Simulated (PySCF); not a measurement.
C4H8OSSi

```yaml
atoms:
  - { symbol: C, position_ang: [2.5410, 0.3757, 0.4748] }
  - { symbol: C, position_ang: [2.1189, -0.0383, -0.7105] }
  - { symbol: Si, position_ang: [0.3649, 0.1371, -1.3455] }
  - { symbol: O, position_ang: [-0.5052, 1.0278, -0.2928] }
  - { symbol: C, position_ang: [-1.7826, 0.5662, 0.0417] }
  - { symbol: C, position_ang: [-1.7784, -0.9498, 0.1711] }
  - { symbol: S, position_ang: [-0.8462, -1.6489, -1.2326] }
  - { symbol: H, position_ang: [3.5630, 0.2570, 0.8007] }
  - { symbol: H, position_ang: [1.8742, 0.8607, 1.1690] }
  - { symbol: H, position_ang: [2.8185, -0.5135, -1.3845] }
  - { symbol: H, position_ang: [0.2511, 0.6491, -2.7051] }
  - { symbol: H, position_ang: [-2.0701, 1.0329, 0.9888] }
  - { symbol: H, position_ang: [-2.4919, 0.8719, -0.7361] }
  - { symbol: H, position_ang: [-2.7854, -1.3588, 0.1462] }
  - { symbol: H, position_ang: [-1.2762, -1.2609, 1.0870] }
```

Geometry: GFN2-xTB.

Level of theory: PBE0/pcSseg-1, SCF density, gas phase, non-relativistic in PySCF 2.14.0.

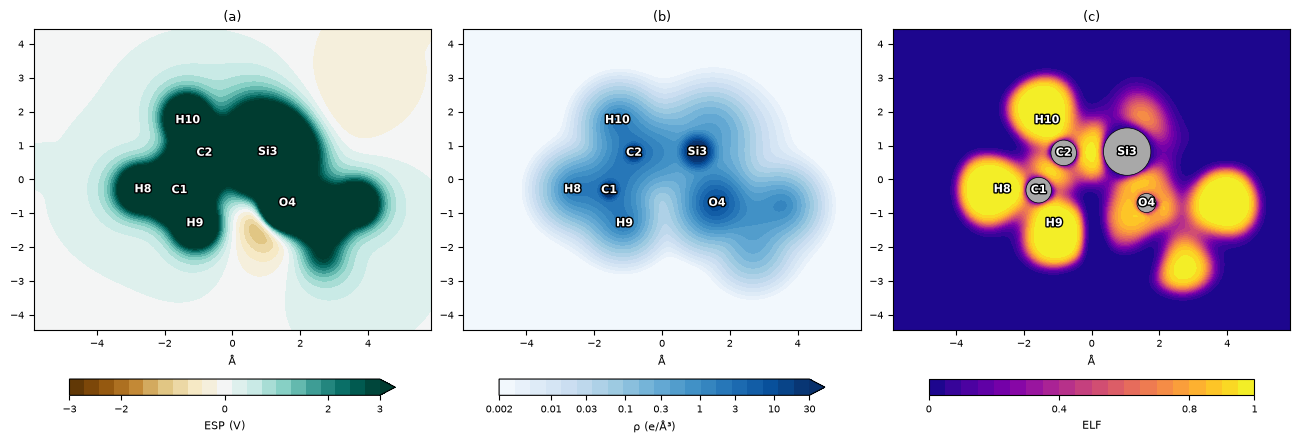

Figure 1. (a) molecular electrostatic potential; (b) total electron density; (c) electron localisation function on the plane of atoms C2, C1 and H8. Grey discs cover the atomic cores in the ELF map.

> Interpret the plot.

Atoms in the plane: C, Si, O and H. C–C (1.32 Å): ρ at the midpoint is about 2.3 e/Å³; the ELF peaks at about 0.90 between the atoms: a short, multiple covalent bond. Si–O (1.63 Å): the density is about 1.2 e/Å³ at the midpoint; the ELF peaks at about 0.85 between the atoms: a shared but strongly polarised pair. C–Si (1.87 Å): ρ at the midpoint is about 0.97 e/Å³; the ELF peaks at about 0.95 between the atoms, as expected for localised, covalent bonding. C–H (1.08 Å): ρ is about 2 e/Å³ halfway; the ELF climbs to about 1 towards the hydrogen, as it does in any bond to H; a covalent bond by its length. The ELF also peaks beside O4, away from the bonds: lone-pair regions. In this plane, outside the dense part of the molecule, the potential is most negative (−1.2 V) near O4.

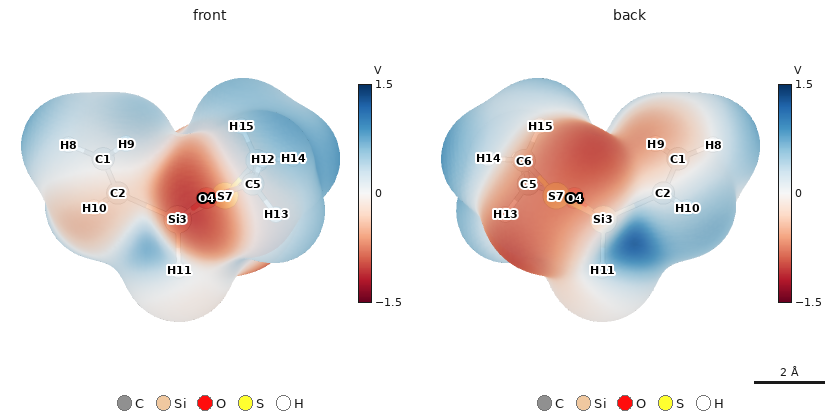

Figure 2. The molecular electrostatic potential painted on the density surface at 0.001 e/bohr³, seen from the front and from behind; red is negative and blue positive.

> Where is the surface potential most negative and most positive?

The most negative region (about −1.0 V) lies over O4, the most positive (about +1.1 V) over Si3. O4 is a likely acceptor of a hydrogen bond.

Timing: the PBE0/pcSseg-1 NMR shielding run behind this (15 atoms in its input) took 57 s on one thread of Arm Neoverse N1, with a peak memory of 0.86 GiB. The host was shared with other jobs.
